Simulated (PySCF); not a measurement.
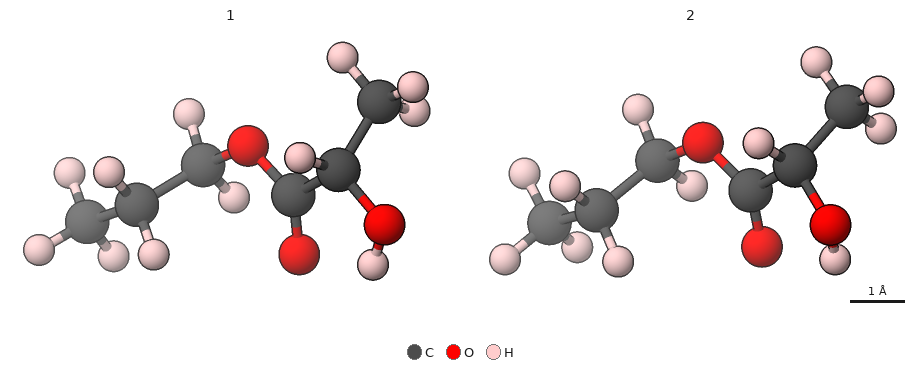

Two geometries of C$_{6}$H$_{12}$O$_{3}$, drawn at one scale. One is the start of a relaxation, the other its converged end. The picture is a ball-and-stick view, seen at a tilt.

Computed with PBE0-D3(BJ)/def2-SVP geometry optimisation, gas phase (PySCF 2.14.0, density-fitted response routines). 

Which one is relaxed?

Answer. Structure 1 is the relaxed one. The start comes from GFN2-xTB. Its atoms were then displaced at random by about 0.01 Å. The largest moves after the best rigid fit, 0.36 Å, are those of O and H atoms. By element the largest moves are O 0.36 Å, H 0.36 Å, C 0.19 Å. Near-neighbour distances that change, for instance: C–O 1.483 → 1.430 Å, C–H 1.050 → 1.099 Å, C–H 1.074 → 1.100 Å, C–O 1.415 → 1.391 Å. Bond angles that change, for instance: C–C–H 109.1° → 105.7°, C–C–C 108.4° → 111.7°, O–C–H 107.8° → 110.7°. Among other motions, groups turn about C–O by about 30°. Over 10 geometry steps the energy falls by 0.201 eV. The run took 4.9 min on 1 thread of Arm Neoverse N1 (shared host).
